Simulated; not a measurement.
```yaml
atoms:
  - { symbol: Ga, position_ang: [-1.0061, -0.8095, -0.1805] }
  - { symbol: S, position_ang: [1.4969, -1.0602, 0.4257] }
  - { symbol: H, position_ang: [-0.8874, -1.2347, -1.6779] }
  - { symbol: H, position_ang: [-1.7887, -1.4873, 0.9880] }
  - { symbol: H, position_ang: [1.5114, 0.1971, -0.0934] }
  - { symbol: O, position_ang: [-0.8658, 1.0142, 0.1611] }
  - { symbol: O, position_ang: [0.1455, 1.5200, -0.7358] }
  - { symbol: H, position_ang: [1.3237, -0.6045, 1.6777] }
  - { symbol: H, position_ang: [0.0705, 2.4648, -0.5647] }
```

The product side of a reaction path; geometry: PBE0-D4/def2-TZVP.

All numbers below come from RKS PBE0-D4/def2-TZVPP.

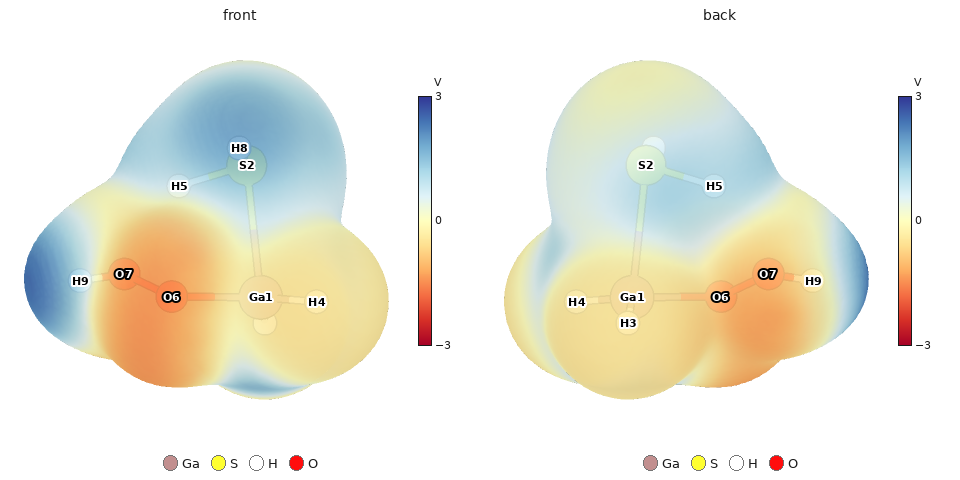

GaH$_{5}$O$_{2}$S. The molecular electrostatic potential painted on the density surface at 0.002 e/bohr³, seen from the front and from behind; red is negative and blue positive.

**Where is the surface potential most negative and most positive?**

The most negative region (about −1.4 V, or −32 kcal/mol for a unit charge) lies over O6, the most positive (about +2.4 V, or +55 kcal/mol for a unit charge) over H9. O6 is a likely acceptor of a hydrogen bond.

Run time: the PBE0-D4/def2-TZVPP run behind this (9 atoms in its input) took 3.1 s on 4 threads of Arm Neoverse V2. Launch command: `dft run in.yaml --threads 4 --pin off --events-out ev --progress --plain --max-ram 9574MiB`. The host was shared with other jobs. The program was a development build.
